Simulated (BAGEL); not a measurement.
# UHF/def2-SVP (density fitting with qzvpp-jkfit) run of C2H3ClNSi (SMILES C[Si](Cl)C#N)

Aim: the vertical ionisation energy of C2H3ClNSi at UHF/def2-SVP (density fitting with qzvpp-jkfit), from 2 runs. 

The calculation is run with BAGEL 1.2.2.

3 further runs of the same task are left out: 2 that didn't finish, 1 set aside as unsound or not needed.

## Step 1: The structure to begin with

C2H3ClNSi: 8 atoms, total charge 0, spin state doublet. As SMILES, `C[Si](Cl)C#N`. The shape is that of a PBE0-D4/def2-TZVP optimisation.

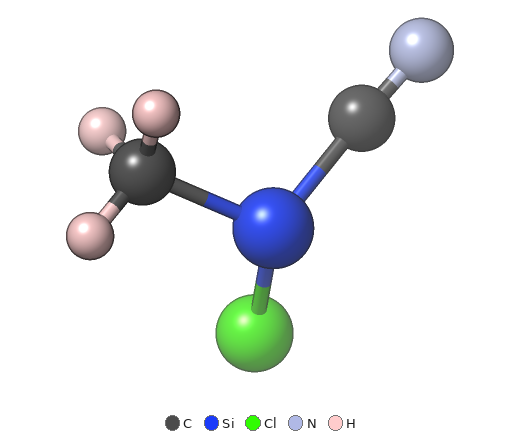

Viewed from a chosen angle; carbon dark grey, silicon blue, chlorine green, nitrogen light blue, hydrogen pink.

## Step 2: The energy at UHF/def2-SVP (density fitting with qzvpp-jkfit)

Contents of input.json:

```json
{ "bagel" : [

{
  "title" : "molecule",
  "basis" : "svp",
  "df_basis" : "qzvpp-jkfit",
  "angstrom" : true,
  "geometry" : [
    { "atom" : "C", "xyz" : [   -0.710900,   -0.544800,    0.782600 ] },
    { "atom" : "Si", "xyz" : [    0.598800,    0.648200,    0.225400 ] },
    { "atom" : "Cl", "xyz" : [    2.483200,   -0.092800,    0.512800 ] },
    { "atom" : "C", "xyz" : [    0.405700,    0.989300,   -1.574400 ] },
    { "atom" : "N", "xyz" : [    0.241700,    1.298400,   -2.674300 ] },
    { "atom" : "H", "xyz" : [   -0.600600,   -1.491500,    0.246800 ] },
    { "atom" : "H", "xyz" : [   -0.626000,   -0.731800,    1.854000 ] },
    { "atom" : "H", "xyz" : [   -1.699700,   -0.132000,    0.571400 ] }
  ]
},
{ "title" : "uhf", "nopen" : 1 },
{ "title" : "print", "file" : "orbitals.molden", "orbitals" : true }

]}
```

Started as:

```bash
BAGEL_NUM_THREADS=1 BAGEL input.json > input.out
```

What it wrote:

```text
* using 1 threads per process

  ===============================================================
  ===============================================================

  *** Geometry ***

  { "atom" : "C", "xyz" : [     -1.343406,     -1.029523,      1.478900 ] },
  { "atom" : "Si", "xyz" : [      1.131568,      1.224920,      0.425944 ] },
  { "atom" : "Cl", "xyz" : [      4.692568,     -0.175367,      0.969052 ] },
  { "atom" : "C", "xyz" : [      0.766662,      1.869506,     -2.975185 ] },
  { "atom" : "N", "xyz" : [      0.456747,      2.453620,     -5.053695 ] },
  { "atom" : "H", "xyz" : [     -1.134970,     -2.818527,      0.466384 ] },
  { "atom" : "H", "xyz" : [     -1.182969,     -1.382902,      3.503552 ] },
  { "atom" : "H", "xyz" : [     -3.211967,     -0.249444,      1.079790 ] },

  Number of auxiliary basis functions:      537

  Since a DF basis is specified, we compute 2- and 3-index integrals:
    o Being stored without compression. Storage requirement is 0.037 GB

  Number of basis functions:       93
  Number of electrons      :       53

    * METHOD: MOLECULE                             0.30

  *** Open-shell HF ***

  === Nuclear Repulsion ===
   238.5325876662

      * DIIS with orbital gradients will be used.

  === UHF iteration (svp) ===
      0       -879.80206724          0.03376795           0.20
      1       -879.92856581          0.02893737           0.20
      2       -879.95545204          0.02585259           0.20
      3       -880.05065145          0.00204577           0.21
      4       -880.05205960          0.00071404           0.20
      5       -880.05241737          0.00018537           0.20
      6       -880.05249444          0.00007621           0.20
      7       -880.05253516          0.00004401           0.19
      8       -880.05256774          0.00002777           0.19
      9       -880.05259909          0.00002183           0.19
     10       -880.05263644          0.00001823           0.20
     11       -880.05267652          0.00001491           0.20
     12       -880.05271433          0.00001162           0.20
     13       -880.05276339          0.00000814           0.20
     14       -880.05279156          0.00000504           0.20
     15       -880.05280830          0.00000281           0.20
     16       -880.05281243          0.00000216           0.20
     17       -880.05281859          0.00000170           0.20
     18       -880.05282255          0.00000135           0.20
     19       -880.05282491          0.00000105           0.20
     20       -880.05282749          0.00000055           0.20
     21       -880.05282782          0.00000039           0.20
     22       -880.05282789          0.00000026           0.20
     23       -880.05282789          0.00000021           0.20
     24       -880.05282789          0.00000018           0.20
     25       -880.05282789          0.00000015           0.21
     26       -880.05282790          0.00000012           0.20
     27       -880.05282790          0.00000006           0.20
     28       -880.05282790          0.00000004           0.21
     29       -880.05282790          0.00000002           0.20
     30       -880.05282790          0.00000002           0.20
     31       -880.05282790          0.00000001           0.21
     32       -880.05282790          0.00000001           0.21
     33       -880.05282790          0.00000001           0.20
     34       -880.05282790          0.00000001           0.21
    * SCF iteration converged.

    * S^2 (UHF) is 0.7922

    * Permanent dipole moment:
           (    0.553227,     0.369376,    -1.324014) a.u.

    * METHOD: UHF                                  7.27

    * METHOD: PRINT                                0.02

  ===============================================================
```

Run time: 7.8 s. Hardware: 1 thread of Arm Neoverse V1, shared host.

## Step 3: The singlet cation at the same level

Contents of hf.json:

```json
{ "bagel": [

{
  "title": "molecule",
  "basis": "svp",
  "df_basis": "qzvpp-jkfit",
  "angstrom": true,
  "geometry": [
    { "atom": "C", "xyz": [      -0.710900,      -0.544800,       0.782600 ] },
    { "atom": "Si", "xyz": [       0.598800,       0.648200,       0.225400 ] },
    { "atom": "Cl", "xyz": [       2.483200,      -0.092800,       0.512800 ] },
    { "atom": "C", "xyz": [       0.405700,       0.989300,      -1.574400 ] },
    { "atom": "N", "xyz": [       0.241700,       1.298400,      -2.674300 ] },
    { "atom": "H", "xyz": [      -0.600600,      -1.491500,       0.246800 ] },
    { "atom": "H", "xyz": [      -0.626000,      -0.731800,       1.854000 ] },
    { "atom": "H", "xyz": [      -1.699700,      -0.132000,       0.571400 ] }
  ]
},

{
  "title": "hf",
  "charge": 1
},

{
  "title": "print",
  "file": "orbitals.molden",
  "orbitals": true
}

]}
```

Started as:

```bash
BAGEL_NUM_THREADS=1 BAGEL hf.json > hf.out
```

What it wrote:

```text
* using 1 threads per process

  ===============================================================
  ===============================================================

  *** Geometry ***

  { "atom" : "C", "xyz" : [     -1.343406,     -1.029523,      1.478900 ] },
  { "atom" : "Si", "xyz" : [      1.131568,      1.224920,      0.425944 ] },
  { "atom" : "Cl", "xyz" : [      4.692568,     -0.175367,      0.969052 ] },
  { "atom" : "C", "xyz" : [      0.766662,      1.869506,     -2.975185 ] },
  { "atom" : "N", "xyz" : [      0.456747,      2.453620,     -5.053695 ] },
  { "atom" : "H", "xyz" : [     -1.134970,     -2.818527,      0.466384 ] },
  { "atom" : "H", "xyz" : [     -1.182969,     -1.382902,      3.503552 ] },
  { "atom" : "H", "xyz" : [     -3.211967,     -0.249444,      1.079790 ] },

  Number of auxiliary basis functions:      537

  Since a DF basis is specified, we compute 2- and 3-index integrals:
    o Being stored without compression. Storage requirement is 0.037 GB

  Number of basis functions:       93
  Number of electrons      :       53

    * METHOD: MOLECULE                             0.31

  *** RHF ***

  === Nuclear Repulsion ===
   238.5325876662

      * DIIS with orbital gradients will be used.

  === RHF iteration (svp) ===
      0       -879.45930670          0.01949418           0.11
      1       -879.55600343          0.01771077           0.10
      2       -879.72288880          0.00234131           0.10
      3       -879.72726247          0.00093429           0.10
      4       -879.72807787          0.00017387           0.10
      5       -879.72814044          0.00006774           0.10
      6       -879.72815022          0.00003320           0.10
      7       -879.72815305          0.00001742           0.10
      8       -879.72815388          0.00000992           0.10
      9       -879.72815414          0.00000464           0.10
     10       -879.72815418          0.00000201           0.10
     11       -879.72815419          0.00000092           0.10
     12       -879.72815419          0.00000036           0.10
     13       -879.72815419          0.00000014           0.10
     14       -879.72815419          0.00000007           0.10
     15       -879.72815419          0.00000005           0.10
     16       -879.72815419          0.00000003           0.10
     17       -879.72815419          0.00000001           0.10
     18       -879.72815419          0.00000001           0.10
    * SCF iteration converged.

    * Permanent dipole moment:
           (    1.069612,    -0.285208,    -1.850519) a.u.

    * METHOD: HF                                   2.15

    * METHOD: PRINT                                0.02

  ===============================================================
```

Wall time 2.6 s (1 thread of Arm Neoverse V1, shared host).

## Step 4: What came out

Level: UHF/def2-SVP (density fitting with qzvpp-jkfit).

| quantity | value |
| --- | --- |
| doublet C2H3ClNSi: total energy | -880.05283 Eh |
| doublet C2H3ClNSi: dipole moment | 3.77 D |
| doublet C2H3ClNSi: ⟨S²⟩ | 0.792 |
| singlet cation: total energy | -879.72815 Eh |
| singlet cation: HOMO energy | -18.44 eV |
| singlet cation: LUMO energy | -7.75 eV |
| singlet cation: HOMO–LUMO gap | 10.69 eV |
| vertical ionisation energy (to the singlet cation) | 8.835 eV |

What this shows: Removing an electron at fixed nuclei costs 8.83 eV (204 kcal/mol). Only the singlet of the ionised species was computed; a triplet could lie lower.
